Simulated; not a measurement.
# SrTlB6: from a guess to a relaxed structure, part 2 of 3

The task: take a trial cell of SrTlB6 to zero force and stress.

DFT PBE, scalar-relativistic, plane waves, PAW.

## 3. A loose first relaxation

input.yaml reads:

```yaml
crystal:
  lattice:
    - [4.32133863, 0.0, 0.0]
    - [0.0, 4.32133863, 0.0]
    - [0.0, 0.0, 5.1519567]
  atoms:
    - { symbol: Sr, position: [0.0, 0.0, 0.5] }
    - { symbol: Tl, position: [0.0, 0.0, 0.0] }
    - { symbol: B, position: [0.0, 0.5, 0.0] }
    - { symbol: B, position: [0.5, 0.0, 0.0] }
    - { symbol: B, position: [0.65054225, 0.65054225, 0.5] }
    - { symbol: B, position: [0.34945775, 0.34945775, 0.5] }
    - { symbol: B, position: [0.34945775, 0.65054225, 0.5] }
    - { symbol: B, position: [0.65054225, 0.34945775, 0.5] }
basis:
  ecutwfc: 420
kpoints:
  mp_grid: { grid: [4, 4, 4] }
hamiltonian:
  xc: pbe
scf:
  occupations: { method: gaussian, width: 0.1 }
  lower_state_search: "off"
output:
  forces: true
  stress: true
  eigenvalues: true
relax:
  adjacent_minimum: "off"
  f_tol: 0.04
  max_steps: 70
  cell: { stress_tol: 0.4 }
```

On the command line:

```sh
dft run input.yaml --threads 1 --pin off --max-ram 2048MiB --backend cpu --events-out ev --progress --plain --runs-dir out
```

Output:

```text
Warning: RAYON_NUM_THREADS=1 ignored (pool sized by the plan → 1); use --threads N
Engine: dft, aarch64-unknown-linux-gnu
Pseudopotentials: kind: paw
Pseudopotential: Sr, paw, valence charge 10, recommended cutoff 420 eV (normal), Sr.paw
Pseudopotential: Tl, paw, valence charge 13, recommended cutoff 420 eV (normal), Tl.paw
Pseudopotential: B, paw, valence charge 3, recommended cutoff 420 eV (normal), B.paw
Functional definition: PBE
  parameter kappa = 0.804
  parameter beta = 0.06672455060314922
  exchange = pbe_x(kappa = kappa, mu = beta*pi^2/3)
  correlation = pbe_c(beta = beta)
Crystal: 8 atoms, lattice volume = 96.207 Å³
Basis set: ecut = 420 eV, 1889 PW (Γ), exchange–correlation on 60×60×72 points (8 copies of the dense FFT grid, shifted against one another)
Bands: 29, of which v1, the nominal top of the filled ones, is band 21 counted from 1 (20 counted from 0)
Symmetry: 16 space group operations
Space group: P4/mmm (ITA 123), of the structure as read, at distance tolerance 4.6e-5 Å
k-points: 18 of 64
Non-local potential: Sr, projectors of the file, l = 0: 3, l = 1: 2, l = 2: 2
Non-local potential: Tl, projectors of the file, l = 0: 2, l = 1: 2, l = 2: 2, l = 3: 1
Non-local potential: B, projectors of the file, l = 0: 2, l = 1: 2, l = 2: 1
PAW form: soft (Blöchl's): semilocal exchange-correlation on the pseudo side does not see the compensation charge
PAW one-centre angular grid: Sr, 110 points (default); XC on 64 Gauss nodes
PAW one-centre angular grid: Tl, 590 points (default); XC on 64 Gauss nodes
PAW one-centre angular grid: B, 110 points (default); XC on 64 Gauss nodes
Initial density: superposition of atomic densities (neutral atoms: chi_scale 0, normalization atom), corrected by the library's trained network
Initial wavefunctions: pseudopotential atomic-orbital guess
Functional: x = pbe(κ = 0.804, μ = 0.2195149727645171), c = pbe(β = 0.06672455060314922)
SCF iter   1: F=—  HF=-15897.605054 eV  |F-HF|=—  |Δ(HF+E_count)|=         —  Δρ=3.49e-2  dr2=4.75e0  ethr=1.77e-3  ⟨swp⟩=8.5  Hψ=3172  notcnv=0  defer=1
preconditioner: auto → Resta (q_TF=auto, 2.367 Å⁻¹)  ε∞=5.0  [insulator: Δε(μ)=0.270 eV  Ē_g=11.855 eV  σ=0.100 eV  W_gap=0.55  n_scr=18 (ndim 8)  ℏωp=23.6 eV  f_vac=0.000  D(μ)=2.14/eV (n_scr^D=14)  ε∞_Penn≈5.0]
SCF iter   2: F=—  HF=-15897.008403 eV  |F-HF|=—  |Δ(HF+E_count)|=   5.97e-1  Δρ=1.18e-2  dr2=5.12e-1  ethr=1.77e-3  ⟨swp⟩=3.1  Hψ=865  notcnv=0  defer=39
preconditioner: auto → Kerker (q_TF=auto, 2.367 Å⁻¹)  [metal: Δε(μ)=0.058 eV  Ē_g=11.812 eV  σ=0.100 eV  W_gap=0.32  n_scr=18 (ndim 8)  ℏωp=23.6 eV  f_vac=0.000  D(μ)=2.10/eV (n_scr^D=14)]
SCF iter   3: F=—  HF=-15896.926403 eV  |F-HF|=—  |Δ(HF+E_count)|=   8.20e-2  Δρ=5.88e-3  dr2=1.32e-1  ethr=1.25e-3  ⟨swp⟩=1.9  Hψ=546  notcnv=0  defer=39
SCF iter   4: F=—  HF=-15896.892158 eV  |F-HF|=—  |Δ(HF+E_count)|=   3.42e-2  Δρ=1.19e-3  dr2=2.62e-3  ethr=3.22e-4  ⟨swp⟩=2.2  Hψ=786  notcnv=0  defer=46
SCF iter   5: F=—  HF=-15896.891676 eV  |F-HF|=—  |Δ(HF+E_count)|=   4.82e-4  Δρ=2.97e-4  dr2=1.39e-4  ethr=6.38e-6  ⟨swp⟩=2.0  Hψ=827  notcnv=0  defer=46
SCF iter   6: F=—  HF=-15896.891682 eV  |F-HF|=—  |Δ(HF+E_count)|=   5.32e-6  Δρ=9.12e-5  dr2=1.58e-5  ethr=3.40e-7  ⟨swp⟩=2.8  Hψ=834  notcnv=0  defer=46
SCF iter   7: F=—  HF=-15896.891688 eV  |F-HF|=—  |Δ(HF+E_count)|=   6.15e-6  Δρ=3.55e-5  dr2=3.12e-6  ethr=3.85e-8  ⟨swp⟩=2.7  Hψ=823  notcnv=0  defer=46
SCF iter   8: F=—  HF=-15896.891688 eV  |F-HF|=—  |Δ(HF+E_count)|=   6.23e-7  Δρ=1.15e-5  dr2=2.75e-7  ethr=7.61e-9  ⟨swp⟩=2.2  Hψ=669  notcnv=0  defer=46
SCF iter   9: F=-15896.891689 eV  HF=-15896.891689 eV  |F-HF|=3.39e-9  |Δ(HF+E_count)|=   1.31e-7  Δρ=3.57e-6  dr2=1.54e-8  ethr=2.44e-10  ⟨swp⟩=13.0  Hψ=2851  notcnv=0
SCF 1 converged in 9 iterations: F = -15896.891689 eV  dr2 = 1.54e-8
relax step   1: F+E_penalty+E_count = -15896.89168861 eV  Δ(F+E_penalty+E_count) = +0.000e0 eV  max|allowed force component| = 9.013e0 eV/Å  Δτ_max = 0.0000 Å  P = +68.561 GPa  Ω = 96.207 Å³  (9 SCF iters, dr2 threshold 1.00e-7 eV, accepted)
Crystal: 8 atoms, lattice volume = 109.526 Å³
Basis set: ecut = 420 eV, 2147 PW (Γ), exchange–correlation on 60×60×72 points (8 copies of the dense FFT grid, shifted against one another)
Initial density: handed on by an earlier stage of this run
Initial wavefunctions: those handed on with the density
SCF iter   1: F=—  HF=-15902.951569 eV  |F-HF|=—  |Δ(HF+E_count)|=         —  Δρ=3.39e-2  dr2=3.31e0  ethr=3.10e-3  ⟨swp⟩=8.1  Hψ=2339  notcnv=0  defer=1
preconditioner: auto → Resta (q_TF=auto, 2.316 Å⁻¹)  ε∞=4.9  [insulator: Δε(μ)=0.185 eV  Ē_g=11.153 eV  σ=0.100 eV  W_gap=0.80  n_scr=26 (ndim 8)  ℏωp=22.2 eV  f_vac=0.007  D(μ)=2.52/eV (n_scr^D=18)  ε∞_Penn≈4.9]
SCF iter   2: F=—  HF=-15902.345426 eV  |F-HF|=—  |Δ(HF+E_count)|=   6.06e-1  Δρ=1.70e-2  dr2=9.42e-1  ethr=3.10e-3  ⟨swp⟩=2.4  Hψ=855  notcnv=0  defer=35
preconditioner: auto → Kerker (q_TF=auto, 2.316 Å⁻¹)  [metal: Δε(μ)=0.065 eV  Ē_g=11.106 eV  σ=0.100 eV  W_gap=0.35  n_scr=26 (ndim 8)  ℏωp=22.2 eV  f_vac=0.006  D(μ)=3.24/eV (n_scr^D=26)]
SCF iter   3: F=—  HF=-15902.141508 eV  |F-HF|=—  |Δ(HF+E_count)|=   2.04e-1  Δρ=2.50e-3  dr2=5.15e-3  ethr=2.30e-3  ⟨swp⟩=2.6  Hψ=810  notcnv=0  defer=38
SCF iter   4: F=—  HF=-15902.144012 eV  |F-HF|=—  |Δ(HF+E_count)|=   2.50e-3  Δρ=8.48e-4  dr2=8.94e-4  ethr=1.26e-5  ⟨swp⟩=2.3  Hψ=907  notcnv=0  defer=43
SCF iter   5: F=—  HF=-15902.144662 eV  |F-HF|=—  |Δ(HF+E_count)|=   6.50e-4  Δρ=2.12e-4  dr2=1.00e-4  ethr=2.18e-6  ⟨swp⟩=2.1  Hψ=646  notcnv=0  defer=43
SCF iter   6: F=—  HF=-15902.144827 eV  |F-HF|=—  |Δ(HF+E_count)|=   1.65e-4  Δρ=6.90e-5  dr2=1.53e-5  ethr=2.44e-7  ⟨swp⟩=2.0  Hψ=651  notcnv=0  defer=43
SCF iter   7: F=—  HF=-15902.144834 eV  |F-HF|=—  |Δ(HF+E_count)|=   6.27e-6  Δρ=2.40e-5  dr2=1.29e-6  ethr=3.73e-8  ⟨swp⟩=2.0  Hψ=651  notcnv=0  defer=43
SCF iter   8: F=-15902.144834 eV  HF=-15902.144834 eV  |F-HF|=1.28e-8  |Δ(HF+E_count)|=   2.31e-7  Δρ=6.88e-6  dr2=8.04e-8  ethr=1.95e-9  ⟨swp⟩=11.7  Hψ=2591  notcnv=0
SCF 2 converged in 8 iterations: F = -15902.144834 eV  dr2 = 8.04e-8
relax step   2: F+E_penalty+E_count = -15902.14483393 eV  Δ(F+E_penalty+E_count) = -5.253e0 eV  max|allowed force component| = 4.082e0 eV/Å  Δτ_max = 0.0288 Å  P = +37.836 GPa  Ω = 109.526 Å³  energy of the carried Pulay correction = -1.364e-2 eV  (8 SCF iters, dr2 threshold 8.00e-7 eV, accepted)
Crystal: 8 atoms, lattice volume = 124.356 Å³
Basis set: ecut = 420 eV, 2427 PW (Γ), exchange–correlation on 60×60×72 points (8 copies of the dense FFT grid, shifted against one another)
SCF iter   1: F=—  HF=-15905.590163 eV  |F-HF|=—  |Δ(HF+E_count)|=         —  Δρ=2.68e-2  dr2=2.63e0  ethr=3.10e-3  ⟨swp⟩=7.6  Hψ=2253  notcnv=0
preconditioner: auto → LDOS  [metal: Δε(μ)=0.022 eV  Ē_g=10.587 eV  σ=0.100 eV  W_gap=0.12  n_scr=28 (ndim 8)  ℏωp=20.8 eV  f_vac=0.012  D(μ)=6.71/eV (n_scr^D=64)  β→1.0]
SCF iter   2: F=—  HF=-15905.331684 eV  |F-HF|=—  |Δ(HF+E_count)|=   2.58e-1  Δρ=2.50e-2  dr2=1.06e0  ethr=3.10e-3  ⟨swp⟩=2.9  Hψ=1124  notcnv=0  defer=42
preconditioner: auto → Kerker (q_TF=auto, 2.268 Å⁻¹)  [metal: Δε(μ)=0.058 eV  Ē_g=10.566 eV  σ=0.100 eV  W_gap=0.32  n_scr=28 (ndim 8)  ℏωp=20.8 eV  f_vac=0.007  D(μ)=3.69/eV (n_scr^D=28)  β→0.5]
SCF iter   3: F=—  HF=-15905.029819 eV  |F-HF|=—  |Δ(HF+E_count)|=   3.02e-1  Δρ=5.67e-3  dr2=6.57e-2  ethr=2.58e-3  ⟨swp⟩=2.5  Hψ=877  notcnv=0  defer=43
SCF iter   4: F=—  HF=-15905.014084 eV  |F-HF|=—  |Δ(HF+E_count)|=   1.57e-2  Δρ=1.56e-3  dr2=1.07e-2  ethr=1.60e-4  ⟨swp⟩=2.2  Hψ=865  notcnv=0  defer=40
SCF iter   5: F=—  HF=-15905.012549 eV  |F-HF|=—  |Δ(HF+E_count)|=   1.54e-3  Δρ=5.98e-4  dr2=1.85e-3  ethr=2.62e-5  ⟨swp⟩=1.6  Hψ=546  notcnv=0  defer=40
SCF iter   6: F=—  HF=-15905.012532 eV  |F-HF|=—  |Δ(HF+E_count)|=   1.66e-5  Δρ=2.13e-4  dr2=1.19e-4  ethr=4.52e-6  ⟨swp⟩=2.4  Hψ=686  notcnv=0  defer=40
SCF iter   7: F=—  HF=-15905.012751 eV  |F-HF|=—  |Δ(HF+E_count)|=   2.19e-4  Δρ=7.85e-5  dr2=1.34e-5  ethr=2.89e-7  ⟨swp⟩=2.1  Hψ=736  notcnv=0  defer=42
SCF iter   8: F=—  HF=-15905.012761 eV  |F-HF|=—  |Δ(HF+E_count)|=   1.00e-5  Δρ=2.40e-5  dr2=1.62e-6  ethr=3.28e-8  ⟨swp⟩=2.1  Hψ=719  notcnv=0  defer=42
SCF iter   9: F=-15905.012763 eV  HF=-15905.012763 eV  |F-HF|=6.95e-8  |Δ(HF+E_count)|=   1.34e-6  Δρ=7.41e-6  dr2=2.25e-7  ethr=1.95e-9  ⟨swp⟩=12.0  Hψ=2542  notcnv=0
the search or the solves at the SCF's close seem to have found levels that the self-consistency loop had missed (the run counts 1). By its estimate they hold under 1e-12 electrons; where the run keeps them, the occupations were computed again with them
SCF 3 converged in 9 iterations: F = -15905.012763 eV  dr2 = 2.25e-7
relax step   3: F+E_penalty+E_count = -15905.01276251 eV  Δ(F+E_penalty+E_count) = -2.868e0 eV  max|allowed force component| = 1.077e0 eV/Å  Δτ_max = 0.0188 Å  P = +18.425 GPa  Ω = 124.356 Å³  energy of the carried Pulay correction = -2.690e-2 eV  (9 SCF iters, dr2 threshold 8.00e-7 eV, accepted)
[... from here on, the SCF cycles and remarks between the steps are left out ...]
relax step   4: F+E_penalty+E_count = -15906.27890306 eV  Δ(F+E_penalty+E_count) = -1.266e0 eV  max|allowed force component| = 7.798e-3 eV/Å  Δτ_max = 0.0044 Å  P = +8.262 GPa  Ω = 140.537 Å³  energy of the carried Pulay correction = -3.952e-2 eV  (9 SCF iters, dr2 threshold 8.00e-7 eV, accepted)
relax step   5: F+E_penalty+E_count = -15906.80552064 eV  Δ(F+E_penalty+E_count) = -5.266e-1 eV  max|allowed force component| = 1.414e-1 eV/Å  Δτ_max = 0.0174 Å  P = +3.262 GPa  Ω = 156.051 Å³  energy of the carried Pulay correction = -5.014e-2 eV  (8 SCF iters, dr2 threshold 8.00e-7 eV, accepted)
relax step   6: F+E_penalty+E_count = -15906.92787752 eV  Δ(F+E_penalty+E_count) = -1.224e-1 eV  max|allowed force component| = 2.454e-1 eV/Å  Δτ_max = 0.0340 Å  P = -0.865 GPa  Ω = 175.179 Å³  energy of the carried Pulay correction = -6.163e-2 eV  (7 SCF iters, dr2 threshold 8.00e-7 eV, accepted)
relax step   7: F+E_penalty+E_count = -15906.95575250 eV  Δ(F+E_penalty+E_count) = -2.787e-2 eV  max|allowed force component| = 3.155e-2 eV/Å  Δτ_max = 0.0124 Å  P = +0.191 GPa  Ω = 169.890 Å³  energy of the carried Pulay correction = -5.861e-2 eV  (6 SCF iters, dr2 threshold 8.00e-7 eV, accepted)
relax step   8: F+E_penalty+E_count = -15907.36183926 eV  Δ(F+E_penalty+E_count) = -4.061e-1 eV  max|allowed force component| = 2.453e-2 eV/Å  Δτ_max = 0.0000 Å  P = +2.457 GPa  Ω = 169.890 Å³  stress off target by 2.80e0 GPa  SCF on the basis re-selected at this cell (its energy is not comparable with the rows above)  (7 SCF iters)
relax step   9: F+E_penalty+E_count = -15907.47363112 eV  Δ(F+E_penalty+E_count) = -1.118e-1 eV  max|allowed force component| = 4.694e-2 eV/Å  Δτ_max = 0.0120 Å  P = +1.127 GPa  Ω = 180.058 Å³  energy of the carried Pulay correction = -5.315e-3 eV  (7 SCF iters, dr2 threshold 8.00e-7 eV, accepted)
relax step  10: F+E_penalty+E_count = -15907.52394422 eV  Δ(F+E_penalty+E_count) = -5.031e-2 eV  max|allowed force component| = 6.402e-2 eV/Å  Δτ_max = 0.0016 Å  P = +0.278 GPa  Ω = 188.914 Å³  energy of the carried Pulay correction = -1.139e-2 eV  (7 SCF iters, dr2 threshold 8.00e-7 eV, accepted)
relax step  11: F+E_penalty+E_count = -15907.53768156 eV  Δ(F+E_penalty+E_count) = -1.374e-2 eV  max|allowed force component| = 6.418e-2 eV/Å  Δτ_max = 0.0022 Å  P = -0.046 GPa  Ω = 195.359 Å³  energy of the carried Pulay correction = -1.687e-2 eV  (7 SCF iters, dr2 threshold 8.00e-7 eV, accepted)
relax step  12: F+E_penalty+E_count = -15907.54014788 eV  Δ(F+E_penalty+E_count) = -2.466e-3 eV  max|allowed force component| = 4.618e-2 eV/Å  Δτ_max = 0.0019 Å  P = +0.044 GPa  Ω = 198.112 Å³  energy of the carried Pulay correction = -1.934e-2 eV  (7 SCF iters, dr2 threshold 2.57e-7 eV, accepted)
relax step  13: F+E_penalty+E_count = -15907.54009502 eV  Δ(F+E_penalty+E_count) = +5.287e-5 eV  max|allowed force component| = 4.227e-4 eV/Å  Δτ_max = 0.0018 Å  P = +0.003 GPa  Ω = 198.696 Å³  energy of the carried Pulay correction = -1.985e-2 eV  (6 SCF iters, dr2 threshold 1.33e-7 eV, accepted)
Basis set: ecut = 420 eV, 3887 PW (Γ), exchange–correlation on 72×72×96 points (8 copies of the dense FFT grid, shifted against one another)
iter 1 solved again at ethr=8.57e-7 eV; its pass at ethr=3.10e-3 eV (dr2=3.51e-4 eV) is discarded
SCF iter   1: F=—  HF=-15907.566329 eV  |F-HF|=—  |Δ(HF+E_count)|=         —  Δρ=2.58e-4  dr2=2.34e-5  ethr=8.57e-7  ⟨swp⟩=4.1  Hψ=4495  notcnv=0
preconditioner: auto → LDOS  [metal: Δε(μ)=0.015 eV  Ē_g=7.743 eV  σ=0.100 eV  W_gap=0.08  n_scr=28 (ndim 8)  ℏωp=15.1 eV  f_vac=0.029  D(μ)=8.25/eV (n_scr^D=66)  β→1.0]
SCF iter   2: F=—  HF=-15907.566659 eV  |F-HF|=—  |Δ(HF+E_count)|=   3.31e-4  Δρ=3.93e-5  dr2=7.65e-6  ethr=5.70e-8  ⟨swp⟩=2.0  Hψ=740  notcnv=0
SCF iter   3: F=—  HF=-15907.566679 eV  |F-HF|=—  |Δ(HF+E_count)|=   1.94e-5  Δρ=1.72e-5  dr2=1.00e-6  ethr=1.86e-8  ⟨swp⟩=2.0  Hψ=690  notcnv=0
SCF iter   4: F=—  HF=-15907.566664 eV  |F-HF|=—  |Δ(HF+E_count)|=   1.42e-5  Δρ=4.81e-6  dr2=7.29e-8  ethr=2.45e-9  ⟨swp⟩=2.0  Hψ=681  notcnv=0
SCF iter   5: F=—  HF=-15907.566664 eV  |F-HF|=—  |Δ(HF+E_count)|=   7.59e-9  Δρ=2.38e-6  dr2=1.29e-8  ethr=1.78e-10  ⟨swp⟩=2.4  Hψ=738  notcnv=0
SCF iter   6: F=-15907.566664 eV  HF=-15907.566664 eV  |F-HF|=1.34e-9  |Δ(HF+E_count)|=   1.06e-8  Δρ=9.18e-7  dr2=2.68e-9  ethr=1.25e-11  ⟨swp⟩=7.1  Hψ=2211  notcnv=0
SCF 14 converged in 6 iterations: F = -15907.566664 eV  dr2 = 2.68e-9
relax step  14: F+E_penalty+E_count = -15907.56666443 eV  Δ(F+E_penalty+E_count) = -2.657e-2 eV  max|allowed force component| = 3.431e-3 eV/Å  Δτ_max = 0.0000 Å  P = +0.044 GPa  Ω = 198.696 Å³  stress off target by 1.72e-1 GPa  SCF on the basis re-selected at this cell (its energy is not comparable with the rows above)  (6 SCF iters)
basis re-selected at this cell: Δ(F+E_penalty+E_count) = -2.657e-2 eV, ΔP = +0.040 GPa vs the last step (what re-selecting the basis moved, of the pressure what is left beyond the Pulay correction that the steps carried, after the strain that the cell walked since its last selection, with what the two solves' SCF thresholds leave and, on support functions, any second-order correction that the steps lacked; it is no measure of the basis error at this ecutwfc). The dense FFT grid was sized anew with the basis: this SCF ran on 36×36×48 points, the steps before it on 36×36×45, so part of this shift can come from that change (see relax.cell in the input reference). This SCF's stress stands 1.72e-1 GPa from its target on what of the cell is left free (relax.cell.stress_tol is 4.00e-1 GPa) and its largest allowed force component is 3.43e-3 eV/Å (relax.f_tol is 4.00e-2 eV/Å): within both
SCF converged after 6 iterations
Free energy (F): -15907.566664 eV
Harris-Foulkes:  -15907.566664 eV  (|F-HF|=1.34e-9)
Internal energy: -15907.525443 eV  (E = F + TS)
E sigma→0 (E₀):  -15907.546054 eV
Entropy (-TS):   -0.041221 eV (-5.153 meV/atom)
Fermi energy:    2.846510 eV
--- Per-component energies (eV) ---
  E_band       = -257.321417
  E_kinetic    = 820.998843
  E_local      = -2588.754148  (includes V_loc(G=0)·N_el)
  E_nonlocal   = 606.518737
  E_hartree    = 870.965237
  E_xc         = -576.520962
  E_vxc        = -505.859765  (∫ρ·V_xc dr)
  E_paw        = -13331.943022  (= ΣΔE_a)
  E_vpaw       = -332.156802  (= ΣTr[D̂ρ^β])
  E_aug_tail   = 0.000023  (compensation charges beyond the density's cutoff)
  E_ewald      = -1708.790151
  E_smearing   = -0.041221  (= −TS)
  E_closure    = -0.000000  (closes the sum)
  Σ components = -15907.566664   (vs F -15907.566664, Δ=0.00e0)
--- Forces (eV/Å), atoms counted from 1 ---
  atom   1  Sr     0.00000000    -0.00000000     0.00000000
  atom   2  Tl    -0.00000000    -0.00000000     0.00000000
  atom   3  B      0.00000000     0.00000000     0.00000000
  atom   4  B      0.00000000     0.00000000     0.00000000
  atom   5  B     -0.00343124    -0.00343124     0.00000000
  atom   6  B      0.00343124     0.00343124     0.00000000
  atom   7  B      0.00343124    -0.00343124     0.00000000
  atom   8  B     -0.00343124     0.00343124     0.00000000
  max |Σ_I F_I| component: 1.21e-17 eV/Å
--- Stress (GPa, compression-positive) ---
       -0.020146       0.000000       0.000000
        0.000000      -0.020146       0.000000
        0.000000       0.000000       0.171663
  P = ⅓ Tr σ = 0.0438 GPa (0.438 kbar)
--- Band table (eV; the first three rows and the last of 18) ---
  k-point 0: bands = ["-31.8798", "-14.0477", "-13.9644", "-13.9644", "-8.6492", "-8.5728", "-8.4112", "-8.4112", "-8.3801", "-8.2123", "-5.1198", "-1.7704", "-1.7704", "-1.4049", "-0.0611", "0.2364", "0.3868", "1.1007", "1.1007", "1.2369", "2.1039", "2.6864", "3.9342", "4.2656", "4.2656", "4.8323", "4.8323", "5.4678", "5.4678"]
  k-point 1: bands = ["-31.8798", "-14.0516", "-13.9645", "-13.9645", "-8.6492", "-8.5652", "-8.4105", "-8.4105", "-8.3801", "-8.2102", "-5.1012", "-1.7655", "-1.7655", "-1.3910", "-0.2327", "0.3427", "0.4484", "1.0633", "1.0633", "1.3287", "2.1043", "2.4247", "4.0070", "4.2162", "4.2162", "5.0107", "5.0107", "5.4443", "5.4443"]
  k-point 2: bands = ["-31.8797", "-14.0554", "-13.9646", "-13.9646", "-8.6492", "-8.5577", "-8.4099", "-8.4099", "-8.3801", "-8.2081", "-5.0823", "-1.7606", "-1.7606", "-1.3767", "-0.3347", "0.2990", "0.6084", "1.0270", "1.0270", "1.4295", "2.1047", "2.1523", "4.0799", "4.1820", "4.1820", "5.2049", "5.2049", "5.3950", "5.3950"]
  k-point 17: bands = ["-31.8792", "-14.0530", "-13.9814", "-13.9814", "-8.5742", "-8.5213", "-8.4190", "-8.4190", "-8.3994", "-8.1245", "-3.6585", "-2.9331", "-2.9331", "-2.2606", "-2.2606", "0.6831", "1.0006", "1.3703", "1.5595", "2.7387", "3.6187", "3.6187", "3.7053", "4.3888", "4.3888", "4.9140", "5.0337", "5.8485", "5.8485"]
--- Relaxed structure (12 steps of the walk, 12 accepted, 2 SCFs on fresh bases) ---
  F+E_penalty+E_count = -15907.56666443 eV   max|allowed force component| = 3.431e-3 eV/Å   (the final SCF, on the basis selected at the relaxed cell)
  cell:  # Å, volume = 198.6960 Å³
    - [5.295036314059799, 2.9514983821348053e-33, 0.0]
    - [2.9514983821348053e-33, 5.295036314059799, 0.0]
    - [0.0, 0.0, 7.086816543825092]
  atoms:
    - { symbol: Sr, position: [2.508949807724809e-20, 5.017899615450773e-20, 0.5] }
    - { symbol: Tl, position: [2.508949807725429e-20, 5.017899615450875e-20, 0.0] }
    - { symbol: B, position: [2.5089498077269303e-20, 0.5, 0.0] }
    - { symbol: B, position: [0.5, 5.017899615450889e-20, 0.0] }
    - { symbol: B, position: [0.6486272780084215, 0.6486272780084215, 0.5] }
    - { symbol: B, position: [0.3513727219915785, 0.3513727219915785, 0.5] }
    - { symbol: B, position: [0.3513727219915785, 0.6486272780084215, 0.5] }
    - { symbol: B, position: [0.6486272780084215, 0.3513727219915785, 0.5] }
```

It took 2.5 min on 1 thread of Arm Neoverse N1, shared host; peak memory 0.48 GiB.

Step by step:

| step | energy from step 1 (eV/cell) | largest force component (eV/Å) | pressure (GPa) | volume (Å³) |
| --- | --- | --- | --- | --- |
| 1 | 0.0000 | 9.0128 | 68.56 | 96.21 |
| 2 | -5.2531 | 4.0822 | 37.84 | 109.53 |
| 3 | -8.1211 | 1.0773 | 18.43 | 124.36 |
| 4 | -9.3872 | 0.0078 | 8.26 | 140.54 |
| 5 | -9.9138 | 0.1414 | 3.26 | 156.05 |
| 6 | -10.0362 | 0.2455 | -0.87 | 175.18 |
| 7 | -10.0641 | 0.0315 | 0.19 | 169.89 |
| 8 | -10.4701 | 0.0245 | 2.46 | 169.89 |
| 9 | -10.5819 | 0.0469 | 1.13 | 180.06 |
| 10 | -10.6323 | 0.0640 | 0.28 | 188.91 |
| 11 | -10.6460 | 0.0642 | -0.05 | 195.36 |
| 12 | -10.6485 | 0.0462 | 0.04 | 198.11 |
| 13 | -10.6484 | 0.0004 | 0.00 | 198.70 |
| 14 | -10.6750 | 0.0034 | 0.04 | 198.70 |

Step 1 is the start. Steps 8, 14 each repeat the geometry before them on a plane-wave basis chosen anew, so the energy can jump there without any move.

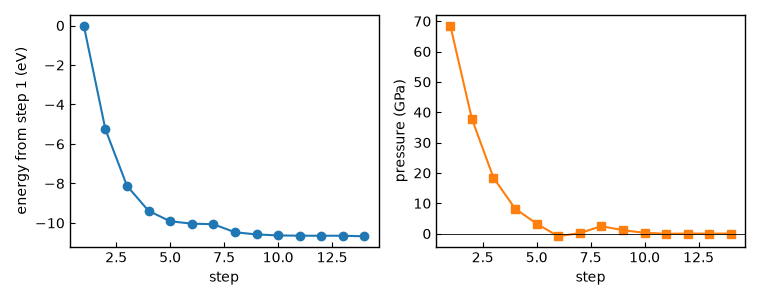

Energy and pressure along the relaxation.

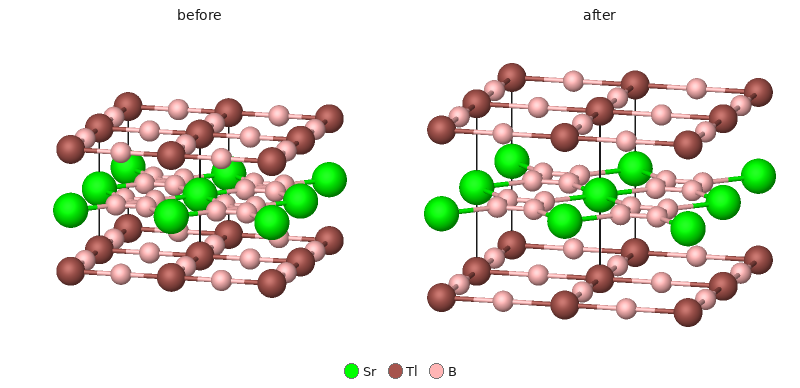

The structure before (left) and after (right) the relaxation, drawn at the same scale.

|  | before | after | change |
| --- | --- | --- | --- |
| a (Å) | 4.321 | 5.295 | +22.5 % |
| b (Å) | 4.321 | 5.295 | +22.5 % |
| c (Å) | 5.152 | 7.087 | +37.6 % |
| volume (Å³/atom) | 12.03 | 24.84 | +106.5 % |
| shortest distance (Å) | 1.301 | 1.574 | +21.0 % |
| space group (0.01 Å) | P4/mmm | P4/mmm | same |

The run keeps the 16 symmetry operations of the start, so it could not have lowered the symmetry.

(Part 2 of 3 ends here.)
